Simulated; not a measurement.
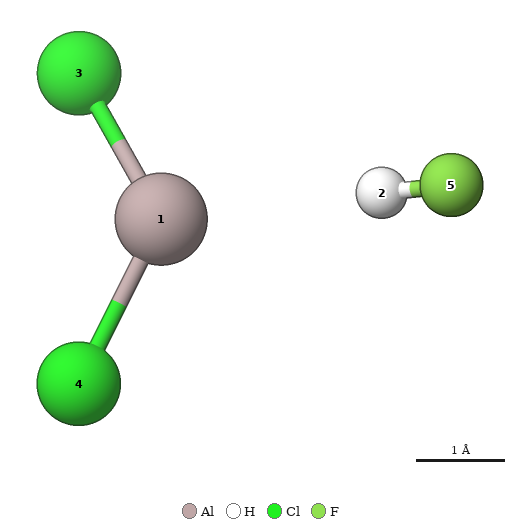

Figure 1. The starting structure (ball-and-stick view, seen at a tilt; atoms are numbered from 1 in the order of the input). Sticks mark near contacts.

## Molecular dynamics, with input and output: AlHCl$_{2}$F (part 1 of 3)

- system: AlHCl$_{2}$F, multiplicity 2
- method: UKS B3LYP/def2-SVP

It belongs to a series of runs on one base structure; here: dynamics from the highest image of the converged band. Figures and captions count atoms from 1; the log counts them from 0 in places.

The input
```yaml
crystal:
  periodic: [false, false, false]
  atoms:
    - { symbol: Al, position_ang: [-0.004282, -0.003312, -0.341628] }
    - { symbol: H, position_ang: [0.029861, -0.062337, 2.378571] }
    - { symbol: Cl, position_ang: [1.840807, 0.040093, -1.366271] }
    - { symbol: Cl, position_ang: [-1.853115, -0.034689, -1.359904] }
    - { symbol: F, position_ang: [-0.013272, 0.060245, 3.299233] }
magnetization:
  spin_polarized: true
  initial_magnetization: 1
basis:
  gaussian: { orbitals: def2-SVP }
hamiltonian:
  xc: b3lyp
md:
  timestep: 0.5
  n_steps: 200
  ensemble: nve
  temperature: 300.0
  initial_velocities: maxwell_boltzmann
  seed: 4501
```

Machine: 2 threads of Arm Neoverse V2, 24 GiB of memory available, shared host.

Launched with:
```bash
dft run input.yaml --threads 2 --pin off --max-ram 3072MiB --backend cpu --events-out ev --progress --plain --runs-dir out
```

The program's output
```
Engine: dft, aarch64-unknown-linux-gnu
Functional definition: B3LYP
  parameter a0 = 0.2
  parameter ax = 0.72
  parameter ac = 0.81
  exchange = (1 - a0 - ax)*slater_x + ax*b88_x + a0*exact_x
  correlation = (1 - ac)*vwn_rpa_c + ac*lyp_c
703 factors; integrals over basis functions are off by at most 3.5e-4 eV
mean field evaluation 1: about -34364.4802 eV, gradient 2.5e1 eV
mean field evaluation 2: about -34362.4220 eV, gradient 3.6e1 eV
mean field evaluation 4: about -34366.9123 eV, gradient 6.5e-1 eV
mean field evaluation 8: about -34366.9233 eV, gradient 6.3e-3 eV
mean field -34366.92328551 eV, -1262.9611360051 hartree, gradient 2.9e-5 eV, S^2 0.751505; 0 other end points of the search recorded, 0 dependent functions left out
the calculation of the forces begins
reference -34366.92351516 eV, -1262.9611444447 hartree; 29, 28 occupied and 44, 45 virtual orbitals, 703 factors
md step     0: t =     0.00 fs  T =   300.0 K  F+E_penalty+E_count = -34366.92328551 eV  E_kin = 0.116334 eV  conserved = -34366.80695151 eV  (26 SCF iters)
these checks for a lower state are left out or cut short: starts, cluster_reference, orbital_swaps, neighbouring_geometries, increment
703 factors; integrals over basis functions are off by at most 3.7e-4 eV
mean field evaluation 16: about -34366.9080 eV, gradient 7.2e-1 eV
mean field -34366.91832931 eV, -1262.9609538682 hartree, gradient 6.7e-5 eV, S^2 0.751510; 0 other end points of the search recorded, 0 dependent functions left out
the calculation of the forces begins
reference -34366.91855881 eV, -1262.9609623022 hartree; 29, 28 occupied and 44, 45 virtual orbitals, 703 factors
md step     1: t =     0.50 fs  T =   287.8 K  F+E_penalty+E_count = -34366.91832931 eV  E_kin = 0.111595 eV  conserved = -34366.80673381 eV  (26 SCF iters)
[... from here on the SCF iterations and repeated set-up lines of each step are left out, up to the last step ...]
md step     2: t =     1.00 fs  T =   258.9 K  F+E_penalty+E_count = -34366.90677148 eV  E_kin = 0.100402 eV  conserved = -34366.80636952 eV  (27 SCF iters)
md step     3: t =     1.50 fs  T =   227.1 K  F+E_penalty+E_count = -34366.89411709 eV  E_kin = 0.088084 eV  conserved = -34366.80603333 eV  (29 SCF iters)
md step     4: t =     2.00 fs  T =   205.7 K  F+E_penalty+E_count = -34366.88559838 eV  E_kin = 0.079761 eV  conserved = -34366.80583692 eV  (26 SCF iters)
md step     5: t =     2.50 fs  T =   202.4 K  F+E_penalty+E_count = -34366.88432020 eV  E_kin = 0.078491 eV  conserved = -34366.80582913 eV  (25 SCF iters)
md step     6: t =     3.00 fs  T =   217.6 K  F+E_penalty+E_count = -34366.89040728 eV  E_kin = 0.084396 eV  conserved = -34366.80601088 eV  (26 SCF iters)
md step     7: t =     3.50 fs  T =   244.1 K  F+E_penalty+E_count = -34366.90098474 eV  E_kin = 0.094648 eV  conserved = -34366.80633659 eV  (28 SCF iters)
md step     8: t =     4.00 fs  T =   268.9 K  F+E_penalty+E_count = -34366.91097370 eV  E_kin = 0.104273 eV  conserved = -34366.80670034 eV  (26 SCF iters)
md step     9: t =     4.50 fs  T =   278.3 K  F+E_penalty+E_count = -34366.91485549 eV  E_kin = 0.107922 eV  conserved = -34366.80693350 eV  (26 SCF iters)
md step    10: t =     5.00 fs  T =   264.2 K  F+E_penalty+E_count = -34366.90932741 eV  E_kin = 0.102466 eV  conserved = -34366.80686142 eV  (26 SCF iters)
md step    11: t =     5.50 fs  T =   230.6 K  F+E_penalty+E_count = -34366.89586452 eV  E_kin = 0.089421 eV  conserved = -34366.80644383 eV  (26 SCF iters)
md step    12: t =     6.00 fs  T =   193.9 K  F+E_penalty+E_count = -34366.88108197 eV  E_kin = 0.075178 eV  conserved = -34366.80590437 eV  (27 SCF iters)
md step    13: t =     6.50 fs  T =   174.3 K  F+E_penalty+E_count = -34366.87320806 eV  E_kin = 0.067572 eV  conserved = -34366.80563629 eV  (24 SCF iters)
md step    14: t =     7.00 fs  T =   181.6 K  F+E_penalty+E_count = -34366.87627038 eV  E_kin = 0.070412 eV  conserved = -34366.80585793 eV  (24 SCF iters)
md step    15: t =     7.50 fs  T =   207.7 K  F+E_penalty+E_count = -34366.88694392 eV  E_kin = 0.080558 eV  conserved = -34366.80638546 eV  (26 SCF iters)
md step    16: t =     8.00 fs  T =   233.1 K  F+E_penalty+E_count = -34366.89720286 eV  E_kin = 0.090377 eV  conserved = -34366.80682550 eV  (27 SCF iters)
md step    17: t =     8.50 fs  T =   240.3 K  F+E_penalty+E_count = -34366.90011420 eV  E_kin = 0.093185 eV  conserved = -34366.80692956 eV  (27 SCF iters)
md step    18: t =     9.00 fs  T =   224.4 K  F+E_penalty+E_count = -34366.89371621 eV  E_kin = 0.087000 eV  conserved = -34366.80671670 eV  (27 SCF iters)
md step    19: t =     9.50 fs  T =   192.4 K  F+E_penalty+E_count = -34366.88098091 eV  E_kin = 0.074625 eV  conserved = -34366.80635598 eV  (27 SCF iters)
md step    20: t =    10.00 fs  T =   158.2 K  F+E_penalty+E_count = -34366.86735969 eV  E_kin = 0.061340 eV  conserved = -34366.80601998 eV  (28 SCF iters)
md step    21: t =    10.50 fs  T =   134.8 K  F+E_penalty+E_count = -34366.85808209 eV  E_kin = 0.052262 eV  conserved = -34366.80582013 eV  (25 SCF iters)
md step    22: t =    11.00 fs  T =   130.2 K  F+E_penalty+E_count = -34366.85630715 eV  E_kin = 0.050501 eV  conserved = -34366.80580624 eV  (25 SCF iters)
md step    23: t =    11.50 fs  T =   145.1 K  F+E_penalty+E_count = -34366.86225560 eV  E_kin = 0.056274 eV  conserved = -34366.80598114 eV  (26 SCF iters)
md step    24: t =    12.00 fs  T =   172.4 K  F+E_penalty+E_count = -34366.87315906 eV  E_kin = 0.066857 eV  conserved = -34366.80630193 eV  (26 SCF iters)
md step    25: t =    12.50 fs  T =   199.5 K  F+E_penalty+E_count = -34366.88401159 eV  E_kin = 0.077346 eV  conserved = -34366.80666595 eV  (27 SCF iters)
md step    26: t =    13.00 fs  T =   212.4 K  F+E_penalty+E_count = -34366.88928436 eV  E_kin = 0.082378 eV  conserved = -34366.80690669 eV  (27 SCF iters)
md step    27: t =    13.50 fs  T =   203.0 K  F+E_penalty+E_count = -34366.88555144 eV  E_kin = 0.078704 eV  conserved = -34366.80684778 eV  (27 SCF iters)
md step    28: t =    14.00 fs  T =   174.4 K  F+E_penalty+E_count = -34366.87408358 eV  E_kin = 0.067642 eV  conserved = -34366.80644140 eV  (27 SCF iters)
md step    29: t =    14.50 fs  T =   142.9 K  F+E_penalty+E_count = -34366.86132712 eV  E_kin = 0.055425 eV  conserved = -34366.80590176 eV  (27 SCF iters)
md step    30: t =    15.00 fs  T =   128.7 K  F+E_penalty+E_count = -34366.85551153 eV  E_kin = 0.049890 eV  conserved = -34366.80562164 eV  (24 SCF iters)
md step    31: t =    15.50 fs  T =   141.9 K  F+E_penalty+E_count = -34366.86084019 eV  E_kin = 0.055009 eV  conserved = -34366.80583121 eV  (24 SCF iters)
md step    32: t =    16.00 fs  T =   174.9 K  F+E_penalty+E_count = -34366.87416898 eV  E_kin = 0.067810 eV  conserved = -34366.80635895 eV  (27 SCF iters)
md step    33: t =    16.50 fs  T =   208.0 K  F+E_penalty+E_count = -34366.88748125 eV  E_kin = 0.080670 eV  conserved = -34366.80681133 eV  (27 SCF iters)
md step    34: t =    17.00 fs  T =   223.7 K  F+E_penalty+E_count = -34366.89367656 eV  E_kin = 0.086746 eV  conserved = -34366.80693023 eV  (27 SCF iters)
md step    35: t =    17.50 fs  T =   216.2 K  F+E_penalty+E_count = -34366.89058375 eV  E_kin = 0.083857 eV  conserved = -34366.80672651 eV  (27 SCF iters)
md step    36: t =    18.00 fs  T =   192.6 K  F+E_penalty+E_count = -34366.88104599 eV  E_kin = 0.074679 eV  conserved = -34366.80636724 eV  (28 SCF iters)
md step    37: t =    18.50 fs  T =   166.3 K  F+E_penalty+E_count = -34366.87049953 eV  E_kin = 0.064472 eV  conserved = -34366.80602767 eV  (28 SCF iters)
md step    38: t =    19.00 fs  T =   150.6 K  F+E_penalty+E_count = -34366.86423439 eV  E_kin = 0.058411 eV  conserved = -34366.80582329 eV  (27 SCF iters)
md step    39: t =    19.50 fs  T =   153.9 K  F+E_penalty+E_count = -34366.86548424 eV  E_kin = 0.059677 eV  conserved = -34366.80580707 eV  (24 SCF iters)
md step    40: t =    20.00 fs  T =   176.7 K  F+E_penalty+E_count = -34366.87450586 eV  E_kin = 0.068522 eV  conserved = -34366.80598379 eV  (27 SCF iters)
md step    41: t =    20.50 fs  T =   211.9 K  F+E_penalty+E_count = -34366.88849830 eV  E_kin = 0.082188 eV  conserved = -34366.80631053 eV  (27 SCF iters)
md step    42: t =    21.00 fs  T =   246.7 K  F+E_penalty+E_count = -34366.90235596 eV  E_kin = 0.095674 eV  conserved = -34366.80668229 eV  (27 SCF iters)
md step    43: t =    21.50 fs  T =   266.9 K  F+E_penalty+E_count = -34366.91042043 eV  E_kin = 0.103492 eV  conserved = -34366.80692827 eV  (27 SCF iters)
md step    44: t =    22.00 fs  T =   263.8 K  F+E_penalty+E_count = -34366.90917248 eV  E_kin = 0.102304 eV  conserved = -34366.80686804 eV  (27 SCF iters)
md step    45: t =    22.50 fs  T =   240.9 K  F+E_penalty+E_count = -34366.89988496 eV  E_kin = 0.093431 eV  conserved = -34366.80645421 eV  (27 SCF iters)
md step    46: t =    23.00 fs  T =   214.5 K  F+E_penalty+E_count = -34366.88909203 eV  E_kin = 0.083183 eV  conserved = -34366.80590857 eV  (27 SCF iters)
md step    47: t =    23.50 fs  T =   204.9 K  F+E_penalty+E_count = -34366.88508726 eV  E_kin = 0.079454 eV  conserved = -34366.80563307 eV  (25 SCF iters)
md step    48: t =    24.00 fs  T =   222.1 K  F+E_penalty+E_count = -34366.89199132 eV  E_kin = 0.086134 eV  conserved = -34366.80585756 eV  (25 SCF iters)
md step    49: t =    24.50 fs  T =   258.0 K  F+E_penalty+E_count = -34366.90644240 eV  E_kin = 0.100043 eV  conserved = -34366.80639948 eV  (27 SCF iters)
md step    50: t =    25.00 fs  T =   292.4 K  F+E_penalty+E_count = -34366.92023101 eV  E_kin = 0.113376 eV  conserved = -34366.80685507 eV  (27 SCF iters)
md step    51: t =    25.50 fs  T =   307.6 K  F+E_penalty+E_count = -34366.92623704 eV  E_kin = 0.119272 eV  conserved = -34366.80696544 eV  (27 SCF iters)
md step    52: t =    26.00 fs  T =   298.4 K  F+E_penalty+E_count = -34366.92245662 eV  E_kin = 0.115709 eV  conserved = -34366.80674728 eV  (27 SCF iters)
md step    53: t =    26.50 fs  T =   272.4 K  F+E_penalty+E_count = -34366.91199636 eV  E_kin = 0.105622 eV  conserved = -34366.80637435 eV  (27 SCF iters)
md step    54: t =    27.00 fs  T =   243.7 K  F+E_penalty+E_count = -34366.90054053 eV  E_kin = 0.094513 eV  conserved = -34366.80602709 eV  (27 SCF iters)
md step    55: t =    27.50 fs  T =   226.2 K  F+E_penalty+E_count = -34366.89352267 eV  E_kin = 0.087698 eV  conserved = -34366.80582438 eV  (26 SCF iters)
md step    56: t =    28.00 fs  T =   227.8 K  F+E_penalty+E_count = -34366.89415753 eV  E_kin = 0.088337 eV  conserved = -34366.80582072 eV  (26 SCF iters)
md step    57: t =    28.50 fs  T =   248.8 K  F+E_penalty+E_count = -34366.90250150 eV  E_kin = 0.096483 eV  conserved = -34366.80601842 eV  (26 SCF iters)
md step    58: t =    29.00 fs  T =   281.2 K  F+E_penalty+E_count = -34366.91541789 eV  E_kin = 0.109052 eV  conserved = -34366.80636612 eV  (27 SCF iters)
md step    59: t =    29.50 fs  T =   311.3 K  F+E_penalty+E_count = -34366.92746962 eV  E_kin = 0.120726 eV  conserved = -34366.80674404 eV  (27 SCF iters)
md step    60: t =    30.00 fs  T =   324.8 K  F+E_penalty+E_count = -34366.93290054 eV  E_kin = 0.125934 eV  conserved = -34366.80696612 eV  (27 SCF iters)
md step    61: t =    30.50 fs  T =   313.8 K  F+E_penalty+E_count = -34366.92854471 eV  E_kin = 0.121693 eV  conserved = -34366.80685188 eV  (27 SCF iters)
md step    62: t =    31.00 fs  T =   283.8 K  F+E_penalty+E_count = -34366.91645091 eV  E_kin = 0.110066 eV  conserved = -34366.80638475 eV  (27 SCF iters)
md step    63: t =    31.50 fs  T =   252.8 K  F+E_penalty+E_count = -34366.90387741 eV  E_kin = 0.098041 eV  conserved = -34366.80583597 eV  (27 SCF iters)
md step    64: t =    32.00 fs  T =   241.0 K  F+E_penalty+E_count = -34366.89909256 eV  E_kin = 0.093469 eV  conserved = -34366.80562365 eV  (27 SCF iters)
md step    65: t =    32.50 fs  T =   256.1 K  F+E_penalty+E_count = -34366.90525253 eV  E_kin = 0.099324 eV  conserved = -34366.80592831 eV  (27 SCF iters)
md step    66: t =    33.00 fs  T =   287.1 K  F+E_penalty+E_count = -34366.91781682 eV  E_kin = 0.111316 eV  conserved = -34366.80650035 eV  (27 SCF iters)
md step    67: t =    33.50 fs  T =   312.6 K  F+E_penalty+E_count = -34366.92814910 eV  E_kin = 0.121229 eV  conserved = -34366.80692029 eV  (27 SCF iters)
md step    68: t =    34.00 fs  T =   316.5 K  F+E_penalty+E_count = -34366.92970552 eV  E_kin = 0.122741 eV  conserved = -34366.80696460 eV  (27 SCF iters)
md step    69: t =    34.50 fs  T =   296.2 K  F+E_penalty+E_count = -34366.92155882 eV  E_kin = 0.114868 eV  conserved = -34366.80669061 eV  (27 SCF iters)
md step    70: t =    35.00 fs  T =   261.7 K  F+E_penalty+E_count = -34366.90776599 eV  E_kin = 0.101474 eV  conserved = -34366.80629153 eV  (27 SCF iters)
md step    71: t =    35.50 fs  T =   228.3 K  F+E_penalty+E_count = -34366.89449781 eV  E_kin = 0.088548 eV  conserved = -34366.80594969 eV  (27 SCF iters)
md step    72: t =    36.00 fs  T =   209.8 K  F+E_penalty+E_count = -34366.88714944 eV  E_kin = 0.081370 eV  conserved = -34366.80577894 eV  (27 SCF iters)
md step    73: t =    36.50 fs  T =   213.1 K  F+E_penalty+E_count = -34366.88844381 eV  E_kin = 0.082618 eV  conserved = -34366.80582579 eV  (26 SCF iters)
md step    74: t =    37.00 fs  T =   236.1 K  F+E_penalty+E_count = -34366.89763097 eV  E_kin = 0.091552 eV  conserved = -34366.80607905 eV  (27 SCF iters)
md step    75: t =    37.50 fs  T =   268.8 K  F+E_penalty+E_count = -34366.91068773 eV  E_kin = 0.104224 eV  conserved = -34366.80646419 eV  (26 SCF iters)
md step    76: t =    38.00 fs  T =   295.9 K  F+E_penalty+E_count = -34366.92158722 eV  E_kin = 0.114757 eV  conserved = -34366.80683071 eV  (27 SCF iters)
md step    77: t =    38.50 fs  T =   303.7 K  F+E_penalty+E_count = -34366.92474418 eV  E_kin = 0.117772 eV  conserved = -34366.80697250 eV  (27 SCF iters)
md step    78: t =    39.00 fs  T =   287.4 K  F+E_penalty+E_count = -34366.91818356 eV  E_kin = 0.111450 eV  conserved = -34366.80673365 eV  (26 SCF iters)
md step    79: t =    39.50 fs  T =   256.7 K  F+E_penalty+E_count = -34366.90573099 eV  E_kin = 0.099546 eV  conserved = -34366.80618497 eV  (26 SCF iters)
md step    80: t =    40.00 fs  T =   232.1 K  F+E_penalty+E_count = -34366.89570907 eV  E_kin = 0.090020 eV  conserved = -34366.80568873 eV  (26 SCF iters)
md step    81: t =    40.50 fs  T =   231.7 K  F+E_penalty+E_count = -34366.89549160 eV  E_kin = 0.089847 eV  conserved = -34366.80564436 eV  (26 SCF iters)
md step    82: t =    41.00 fs  T =   256.9 K  F+E_penalty+E_count = -34366.90572912 eV  E_kin = 0.099636 eV  conserved = -34366.80609339 eV  (27 SCF iters)
md step    83: t =    41.50 fs  T =   291.6 K  F+E_penalty+E_count = -34366.91976529 eV  E_kin = 0.113092 eV  conserved = -34366.80667358 eV  (26 SCF iters)
md step    84: t =    42.00 fs  T =   314.3 K  F+E_penalty+E_count = -34366.92886791 eV  E_kin = 0.121882 eV  conserved = -34366.80698579 eV  (26 SCF iters)
md step    85: t =    42.50 fs  T =   312.7 K  F+E_penalty+E_count = -34366.92817520 eV  E_kin = 0.121273 eV  conserved = -34366.80690237 eV  (26 SCF iters)
md step    86: t =    43.00 fs  T =   289.5 K  F+E_penalty+E_count = -34366.91882388 eV  E_kin = 0.112272 eV  conserved = -34366.80655170 eV  (26 SCF iters)
md step    87: t =    43.50 fs  T =   258.0 K  F+E_penalty+E_count = -34366.90619814 eV  E_kin = 0.100048 eV  conserved = -34366.80615008 eV  (28 SCF iters)
md step    88: t =    44.00 fs  T =   234.3 K  F+E_penalty+E_count = -34366.89669477 eV  E_kin = 0.090840 eV  conserved = -34366.80585437 eV  (27 SCF iters)
md step    89: t =    44.50 fs  T =   230.2 K  F+E_penalty+E_count = -34366.89503929 eV  E_kin = 0.089276 eV  conserved = -34366.80576310 eV  (27 SCF iters)
```

The B3LYP/def2-SVP dynamics run behind this (5 atoms in its input) took 5.3 min (wall time) on 2 threads of Arm Neoverse V2. The machine was shared with other jobs. The program was a development build.
